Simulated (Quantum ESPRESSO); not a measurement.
# Tuning the work function of Ta(100), part 2 of 8

Aim: how a monolayer of each of several elements shifts the work function of Ta(100).

Quantum ESPRESSO 7.5; plane-wave DFT, PBE, GBRV ultrasoft pseudopotentials.

So far. Step 2 (Relaxing the ions, clean face, with nosym = False): The message: “checkallsym (1): some of the original symmetry operations not satisfied”. The slab starts symmetric, and holding atoms on one side alone breaks that symmetry at the first step; without symmetry the check falls away, at the price of more k points. Step 3 (Relaxation with pw.x, clean face): The relaxation lowers the energy by 32 meV an atom. On the free atoms the largest force ends at 0.001 eV/Å.

**4. SCF with pw.x, clean face**

The effective screening medium with bc1 puts vacuum on both sides and removes the images along the normal. The slab must sit about z = 0, symmetry is kept, and the .esm1 file holds the planar potential.

Contents of clean.esm.in:

```
&control
  prefix = 'clean.esm'
  outdir = './out'
  pseudo_dir = './pseudo'
  calculation = 'scf'
  tprnfor = .true.
/
&system
  ibrav = 0
  nat = 5
  ntyp = 1
  ecutwfc = 40
  ecutrho = 200
  occupations = 'smearing'
  smearing = 'mv'
  degauss = 0.02
  assume_isolated = 'esm'
  esm_bc = 'bc1'
/
&electrons
  conv_thr = 1e-07
  mixing_beta = 0.4
  electron_maxstep = 120
  mixing_mode = 'local-TF'
/
ATOMIC_SPECIES
  Ta  180.9479  ta_pbe_v1.uspp.F.UPF
CELL_PARAMETERS angstrom
  3.31000000000000 0.00000000000000 0.00000000000000
  0.00000000000000 3.31000000000000 0.00000000000000
  0.00000000000000 0.00000000000000 22.62000000000000
ATOMIC_POSITIONS crystal
  Ta  0.000000000000 0.000000000000 -0.142308497400
  Ta  0.500000000000 0.500000000000 -0.069143157000
  Ta  0.000000000000 0.000000000000 0.004022183400
  Ta  0.499999989500 0.500000003700 0.078880649600
  Ta  -0.000000011500 0.000000006400 0.142308497400
K_POINTS automatic
  8 8 1 0 0 0
```

Command:

```sh
OMP_NUM_THREADS=1 mpirun -n 4 pw.x -nk 4 -in clean.esm.in > clean.esm.out
```

Log:

```text
[banner, memory and clock lines left out]
Program PWSCF v.7.5 starts
[citation notice left out]

[...]
Message from routine setup:
[...]
bravais-lattice index     =            0
     lattice parameter (alat)  =       6.2550  a.u.
     unit-cell volume          =    1672.4194 (a.u.)^3
     number of atoms/cell      =            5
     number of atomic types    =            1
     number of electrons       =        65.00
     number of Kohn-Sham states=           40
     kinetic-energy cutoff     =      40.0000  Ry
     charge density cutoff     =     200.0000  Ry
     scf convergence threshold =      1.0E-07
     mixing beta               =       0.4000
     number of iterations used =            8  local-TF  mixing
     Exchange-correlation= SLA  PW   PBE  PBE
                           (   1   4   3   4   0   0   0)

     Effective Screening Medium Method
     Boundary Conditions: Vacuum-Slab-Vacuum
     total charge in unit cell        =   0.0000
     grid points for fit at edges     =        4

[...]
PseudoPot. # 1 for Ta read from file:
     ./pseudo/ta_pbe_v1.uspp.F.UPF
     Pseudo is Ultrasoft + core correction, Zval = 13.0
     Generated by new atomic code, or converted to UPF format
     Using radial grid of  921 points,  7 beta functions with:
                l(1) =   0
                l(2) =   0
                l(3) =   1
                l(4) =   1
                l(5) =   2
                l(6) =   2
                l(7) =   3
     Q(r) pseudized with  6 coefficients,  rinner =    1.300   1.300   1.300
                                                       1.300   1.300   1.300
                                                       1.300

     atomic species   valence    mass     pseudopotential
     Ta               13.00   180.94790     Ta( 1.00)

      8 Sym. Ops. (no inversion) found

[...]
number of k points=    15  Marzari-Vanderbilt smearing, width (Ry)=  0.0200
[...]
Dense  grid:    79701 G-vectors     FFT dimensions: (  30,  30, 200)

     Smooth grid:    57253 G-vectors     FFT dimensions: (  25,  25, 180)

     Initial potential from superposition of free atoms

     starting charge      64.9944, renormalised to      65.0000

     negative rho (up, down):  4.697E-01 0.000E+00
     Starting wfcs are   65 randomized atomic wfcs

     per-process dynamical memory:    75.3 Mb

     Self-consistent Calculation

     iteration #  1     ecut=    40.00 Ry     beta= 0.40
     Davidson diagonalization with overlap
     ethr =  1.00E-02,  avg # of iterations =  1.2

     negative rho (up, down):  4.745E-01 0.000E+00

     total energy              =    -709.13298715 Ry
     estimated scf accuracy    <       3.96981107 Ry

     iteration #  2     ecut=    40.00 Ry     beta= 0.40
[...]
negative rho (up, down):  4.879E-01 0.000E+00

[...]
total energy              =    -708.77139184 Ry
     estimated scf accuracy    <       2.24617841 Ry

     iteration #  3     ecut=    40.00 Ry     beta= 0.40
[...]
negative rho (up, down):  4.778E-01 0.000E+00

[...]
total energy              =    -708.84632700 Ry
     estimated scf accuracy    <       1.42483574 Ry

     iteration #  4     ecut=    40.00 Ry     beta= 0.40
[...]
negative rho (up, down):  4.806E-01 0.000E+00

[...]
total energy              =    -709.14891628 Ry
     estimated scf accuracy    <       1.77105627 Ry

     iteration #  5     ecut=    40.00 Ry     beta= 0.40
[...]
negative rho (up, down):  4.843E-01 0.000E+00

[...]
total energy              =    -709.04004675 Ry
     estimated scf accuracy    <       2.12015223 Ry

     iteration #  6     ecut=    40.00 Ry     beta= 0.40
[...]
negative rho (up, down):  4.824E-01 0.000E+00

[...]
total energy              =    -709.08159154 Ry
     estimated scf accuracy    <       0.62613164 Ry

[...]
iteration # 53     ecut=    40.00 Ry     beta= 0.40
[...]
negative rho (up, down):  4.880E-01 0.000E+00

[...]
total energy              =    -709.13048988 Ry
     estimated scf accuracy    <       0.00000460 Ry

     iteration # 54     ecut=    40.00 Ry     beta= 0.40
[...]
negative rho (up, down):  4.881E-01 0.000E+00

[...]
total energy              =    -709.13047575 Ry
     estimated scf accuracy    <       0.00000198 Ry

     iteration # 55     ecut=    40.00 Ry     beta= 0.40
[...]
negative rho (up, down):  4.881E-01 0.000E+00

[...]
total energy              =    -709.13047268 Ry
     estimated scf accuracy    <       0.00000027 Ry

     iteration # 56     ecut=    40.00 Ry     beta= 0.40
[...]
c_bands:  1 eigenvalues not converged
[...]
negative rho (up, down):  4.880E-01 0.000E+00

[...]
End of self-consistent calculation

          k = 0.0000 0.0000 0.0000 (  7143 PWs)   bands (ev):

   -72.1568 -71.8426 -71.2379 -71.1398 -70.9257 -38.6813 -38.5099 -38.5099
   -38.4687 -38.3036 -38.3036 -37.9455 -37.7923 -37.7923 -37.6307 -37.4345
   -37.4345 -37.2966 -37.1807 -37.1807 -11.4080  -9.9523  -8.0179  -7.6795
    -7.4173  -6.8551  -6.8468  -5.1047  -4.0193  -3.8399  -3.4135  -3.4135
    -3.3274  -3.1931  -3.1930  -2.7660  -2.7651  -2.7651  -2.5896  -1.3005

          k = 0.0000 0.1250 0.0000 (  7139 PWs)   bands (ev):

   -72.1554 -71.8405 -71.2328 -71.1420 -70.9268 -38.6852 -38.5458 -38.5016
   -38.4868 -38.3407 -38.2854 -37.9311 -37.8676 -37.7769 -37.5698 -37.4790
   -37.4436 -37.2648 -37.2037 -37.2018 -11.0830  -9.6946  -7.8972  -7.4774
    -7.2028  -6.9209  -6.5057  -5.1266  -4.2317  -3.9979  -3.9320  -3.7971
    -3.5678  -3.2446  -3.1162  -3.1082  -2.7684  -1.9408  -1.8863  -1.8445

[...]
the Fermi energy is    -3.8624 ev

!    total energy              =    -709.13047824 Ry
     estimated scf accuracy    <       0.00000006 Ry
     smearing contrib. (-TS)   =      -0.00061424 Ry
     internal energy E=F+TS    =    -709.12986399 Ry

     The total energy is F=E-TS. E is the sum of the following terms:
     one-electron contribution =    6821.67500632 Ry
     hartree contribution      =   -3433.06159376 Ry
     xc contribution           =    -210.88961458 Ry
     ewald contribution        =   -3886.85366197 Ry

     convergence has been achieved in  56 iterations

     negative rho (up, down):  4.880E-01 0.000E+00

     Forces acting on atoms (cartesian axes, Ry/au):

     atom    1 type  1   force =     0.00000000    0.00000000    0.05548131
     atom    2 type  1   force =     0.00000000    0.00000000   -0.05956753
     atom    3 type  1   force =     0.00000000    0.00000000    0.00424329
     atom    4 type  1   force =     0.00000000    0.00000000   -0.00002410
     atom    5 type  1   force =     0.00000000    0.00000000   -0.00014785

     Total force =     0.081514     Total SCF correction =     0.001146

[...]
```

Run time: 2.3 min. Hardware: 4 MPI ranks of Intel Xeon Platinum 8559C (Emerald Rapids), shared host; peak memory 0.92 GiB.

Read from the output:

- free energy: -9648.2117 eV
- Fermi energy: -3.862 eV
- vacuum line at the lower end of the cell, over the Fermi level: 3.978 eV
- vacuum line at the upper end of the cell, over the Fermi level: 3.747 eV

The potential energy, planar mean oscillates, so the rows of the table below give means over windows of 2 Å about each position, cut where the curve ends. Its maxima inside the range that stand out by 2 % of the span (Å: eV): -1.6: -4.87, 0.1: -4.93, 1.7: -4.95. Its minima: -2.5: -6.16, -0.8: -6.17, 0.9: -5.81, 2.5: -8.03.

Electrostatic potential energy of an electron; zero at the Fermi level. The potential energy, planar mean by z; means over each step:

| z (Å) | potential energy, planar mean (eV) |
| --- | --- |
| -10 | 3.98 |
| -8 | 3.97 |
| -6 | 3.74 |
| -4 | -2.05 |
| -2 | -5.53 |
| 0 | -5.54 |
| 2 | -6.20 |
| 4 | -2.05 |
| 6 | 3.53 |
| 8 | 3.74 |
| 10 | 3.75 |

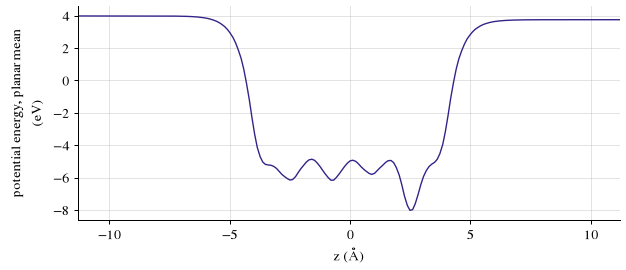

Potential energy, planar mean against z.

The vacuum levels are read from the outermost 0.7 Å of the cell on either side.

The run needed 56 iterations to bring the estimated error under 1e-07 Ry; the largest force on any atom, held or free, is 1.53 eV/Å.

Inside the slab this potential holds the local part of the pseudopotentials, which can be repulsive at the nuclei; only its value in the vacuum has a meaning of its own.

**5. Projections on atomic orbitals, clean face**

Projections on atomic orbitals tell which layers and orbitals hold the states near the zero of energy.

Contents of clean.pdos.in:

```
&projwfc
  prefix = 'clean.esm'
  outdir = './out'
  filpdos = 'clean.pdos'
  Emin = -11.862
  Emax = 0.138
  DeltaE = 0.1
  ngauss = 0
  degauss = 0.01
/
```

Command:

```sh
OMP_NUM_THREADS=1 mpirun -n 4 projwfc.x -in clean.pdos.in > clean.pdos.out
```

Log:

```text
[banner, memory and clock lines left out]
Program PROJWFC v.7.5 starts

          URL

     ./out/clean.esm.save/

     IMPORTANT: XC functional enforced from input :
     Exchange-correlation= PBE
                           (   1   4   3   4   0   0   0)
     Any further DFT definition will be discarded
     Please, verify this is what you really want

     negative rho (up, down):  4.880E-01 0.000E+00

     Gaussian broadening (read from input): ngauss,degauss=   0    0.010000

     Calling projwave ....
     one sub-group per band group will be used

     linear algebra parallelized on   4 procs

  Problem Sizes
  natomwfc =           65
  nx       =           33
  nbnd     =           40
  nkstot   =           15
  npwx     =         1809
  nkb      =          125

     Atomic states used for projection
     (read from pseudopotential files):

     state #   1: atom   1 (Ta ), wfc  1 (l=0 m= 1)
     state #   2: atom   1 (Ta ), wfc  2 (l=1 m= 1)
     state #   3: atom   1 (Ta ), wfc  2 (l=1 m= 2)
     state #   4: atom   1 (Ta ), wfc  2 (l=1 m= 3)
     state #   5: atom   1 (Ta ), wfc  3 (l=2 m= 1)
     state #   6: atom   1 (Ta ), wfc  3 (l=2 m= 2)
     state #   7: atom   1 (Ta ), wfc  3 (l=2 m= 3)
     state #   8: atom   1 (Ta ), wfc  3 (l=2 m= 4)
     state #   9: atom   1 (Ta ), wfc  3 (l=2 m= 5)
     state #  10: atom   1 (Ta ), wfc  4 (l=0 m= 1)
     state #  11: atom   1 (Ta ), wfc  5 (l=1 m= 1)
     state #  12: atom   1 (Ta ), wfc  5 (l=1 m= 2)
     state #  13: atom   1 (Ta ), wfc  5 (l=1 m= 3)
     state #  14: atom   2 (Ta ), wfc  1 (l=0 m= 1)
     state #  15: atom   2 (Ta ), wfc  2 (l=1 m= 1)
     state #  16: atom   2 (Ta ), wfc  2 (l=1 m= 2)
     state #  17: atom   2 (Ta ), wfc  2 (l=1 m= 3)
     state #  18: atom   2 (Ta ), wfc  3 (l=2 m= 1)
     state #  19: atom   2 (Ta ), wfc  3 (l=2 m= 2)
     state #  20: atom   2 (Ta ), wfc  3 (l=2 m= 3)
     state #  21: atom   2 (Ta ), wfc  3 (l=2 m= 4)
     state #  22: atom   2 (Ta ), wfc  3 (l=2 m= 5)
     state #  23: atom   2 (Ta ), wfc  4 (l=0 m= 1)
     state #  24: atom   2 (Ta ), wfc  5 (l=1 m= 1)
     state #  25: atom   2 (Ta ), wfc  5 (l=1 m= 2)
     state #  26: atom   2 (Ta ), wfc  5 (l=1 m= 3)
     state #  27: atom   3 (Ta ), wfc  1 (l=0 m= 1)
     state #  28: atom   3 (Ta ), wfc  2 (l=1 m= 1)
     state #  29: atom   3 (Ta ), wfc  2 (l=1 m= 2)
     state #  30: atom   3 (Ta ), wfc  2 (l=1 m= 3)
     state #  31: atom   3 (Ta ), wfc  3 (l=2 m= 1)
     state #  32: atom   3 (Ta ), wfc  3 (l=2 m= 2)
     state #  33: atom   3 (Ta ), wfc  3 (l=2 m= 3)
     state #  34: atom   3 (Ta ), wfc  3 (l=2 m= 4)
     state #  35: atom   3 (Ta ), wfc  3 (l=2 m= 5)
     state #  36: atom   3 (Ta ), wfc  4 (l=0 m= 1)
     state #  37: atom   3 (Ta ), wfc  5 (l=1 m= 1)
     state #  38: atom   3 (Ta ), wfc  5 (l=1 m= 2)
     state #  39: atom   3 (Ta ), wfc  5 (l=1 m= 3)
     state #  40: atom   4 (Ta ), wfc  1 (l=0 m= 1)
     state #  41: atom   4 (Ta ), wfc  2 (l=1 m= 1)
     state #  42: atom   4 (Ta ), wfc  2 (l=1 m= 2)
     state #  43: atom   4 (Ta ), wfc  2 (l=1 m= 3)
     state #  44: atom   4 (Ta ), wfc  3 (l=2 m= 1)
     state #  45: atom   4 (Ta ), wfc  3 (l=2 m= 2)
     state #  46: atom   4 (Ta ), wfc  3 (l=2 m= 3)
     state #  47: atom   4 (Ta ), wfc  3 (l=2 m= 4)
     state #  48: atom   4 (Ta ), wfc  3 (l=2 m= 5)
     state #  49: atom   4 (Ta ), wfc  4 (l=0 m= 1)
     state #  50: atom   4 (Ta ), wfc  5 (l=1 m= 1)
     state #  51: atom   4 (Ta ), wfc  5 (l=1 m= 2)
     state #  52: atom   4 (Ta ), wfc  5 (l=1 m= 3)
     state #  53: atom   5 (Ta ), wfc  1 (l=0 m= 1)
     state #  54: atom   5 (Ta ), wfc  2 (l=1 m= 1)
     state #  55: atom   5 (Ta ), wfc  2 (l=1 m= 2)
     state #  56: atom   5 (Ta ), wfc  2 (l=1 m= 3)
     state #  57: atom   5 (Ta ), wfc  3 (l=2 m= 1)
     state #  58: atom   5 (Ta ), wfc  3 (l=2 m= 2)
     state #  59: atom   5 (Ta ), wfc  3 (l=2 m= 3)
     state #  60: atom   5 (Ta ), wfc  3 (l=2 m= 4)
     state #  61: atom   5 (Ta ), wfc  3 (l=2 m= 5)
     state #  62: atom   5 (Ta ), wfc  4 (l=0 m= 1)
     state #  63: atom   5 (Ta ), wfc  5 (l=1 m= 1)
     state #  64: atom   5 (Ta ), wfc  5 (l=1 m= 2)
     state #  65: atom   5 (Ta ), wfc  5 (l=1 m= 3)

[... projections of each state ...]
Lowdin Charges:

     Atom #   1: total charge =  12.8817, s =  2.4382,
     Atom #   1: total charge =  12.8817, p =  6.7929, pz=  2.1959, px=  2.2985, py=  2.2985,
     Atom #   1: total charge =  12.8817, d =  3.6506, dz2=  0.7533, dxz=  0.7093, dyz=  0.7093, dx2-y2=  0.7326, dxy=  0.7460,
     Atom #   2: total charge =  13.1090, s =  2.3011,
     Atom #   2: total charge =  13.1090, p =  6.9943, pz=  2.3410, px=  2.3266, py=  2.3266,
     Atom #   2: total charge =  13.1090, d =  3.8136, dz2=  0.6542, dxz=  0.8619, dyz=  0.8619, dx2-y2=  0.6152, dxy=  0.8203,
     Atom #   3: total charge =  12.9515, s =  2.2790,
     Atom #   3: total charge =  12.9515, p =  6.9061, pz=  2.3161, px=  2.2950, py=  2.2950,
     Atom #   3: total charge =  12.9515, d =  3.7664, dz2=  0.6144, dxz=  0.8050, dyz=  0.8050, dx2-y2=  0.7182, dxy=  0.8238,
     Atom #   4: total charge =  13.1523, s =  2.2902,
     Atom #   4: total charge =  13.1523, p =  6.9579, pz=  2.3270, px=  2.3154, py=  2.3154,
     Atom #   4: total charge =  13.1523, d =  3.9043, dz2=  0.6710, dxz=  0.8732, dyz=  0.8732, dx2-y2=  0.6200, dxy=  0.8668,
     Atom #   5: total charge =  12.8598, s =  2.4137,
     Atom #   5: total charge =  12.8598, p =  6.7396, pz=  2.1719, px=  2.2839, py=  2.2839,
     Atom #   5: total charge =  12.8598, d =  3.7065, dz2=  0.7497, dxz=  0.6967, dyz=  0.6967, dx2-y2=  0.7258, dxy=  0.8375,
     Spilling Parameter:   0.0007

Note: The following floating-point exceptions are signalling: IEEE_DIVIDE_BY_ZERO IEEE_UNDERFLOW_FLAG IEEE_DENORMAL
Note: The following floating-point exceptions are signalling: IEEE_DIVIDE_BY_ZERO IEEE_UNDERFLOW_FLAG IEEE_DENORMAL
Note: The following floating-point exceptions are signalling: IEEE_DIVIDE_BY_ZERO IEEE_UNDERFLOW_FLAG IEEE_DENORMAL
Note: The following floating-point exceptions are signalling: IEEE_DIVIDE_BY_ZERO IEEE_UNDERFLOW_FLAG IEEE_DENORMAL
```

It took 2 s on 4 MPI ranks; peak memory 0.26 GiB.

Read from the output:

```
spilling of the projection : 7.00e-4
```

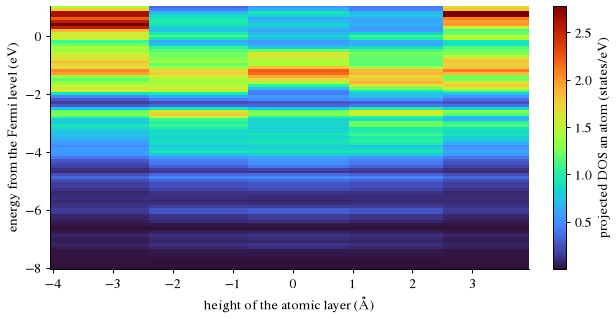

Projected DOS an atom over height of the atomic layer and energy from the Fermi level. Columns are the atomic layers from the bottom up.

The atomic orbitals miss 0.1 % of the occupied states; for empty states the projections can miss much more.

[end of part 2 of 8]

[Logs are printed without paths, hosts, clocks, repeated set-up lines and the standing remarks that a program may print on its own settings, such as how far it seeks lower states.]

[Hosts, paths, dates, database ids (printed as entryN), source tags and the programs' standing remarks are cut or masked in the printed files.]

[Maps of the electrostatic potential energy from the unnamed code leave out the sawtooth potential of an applied field or a dipole correction, so their vacuum need not be flat; planar profiles and work functions include it.]
